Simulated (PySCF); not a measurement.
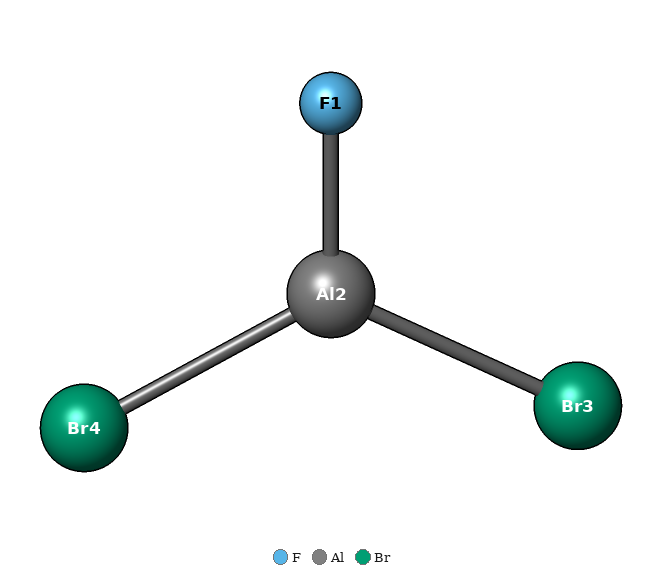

Computed geometry: GFN2-xTB optimisation. No frequency run is at hand to confirm it as a minimum. Electric field gradients from the ground-state density, B3LYP/pcJ-1 (pcSseg-1 on Br) (PySCF 2.14.0), non-relativistic apart from any core potentials.

Give the largest field-gradient component, the quadrupole coupling constant and the asymmetry for 27Al at Al2 (Q = 146.6 mb), 79Br at Br3 (Q = 313 mb).

| atom | V_zz (a.u.) | e²qQ/h (MHz) | η |
| --- | --- | --- | --- |
| Al2 | 0.861 | 29.6 | 0.28 |
| Br3 | 3.665 | 269.6 | 0.26 |

The geometry is semi-empirical. Around Al, Br such bond lengths and angles can be off by a tenth of an ångström or more and by several degrees, and values that hang on the shape move with them.

The PySCF run behind this (4 atoms in its input) took 34 s on one thread of Arm Neoverse V2, with a peak memory of 0.7 GiB. The host was shared with other jobs, which can slow a run.
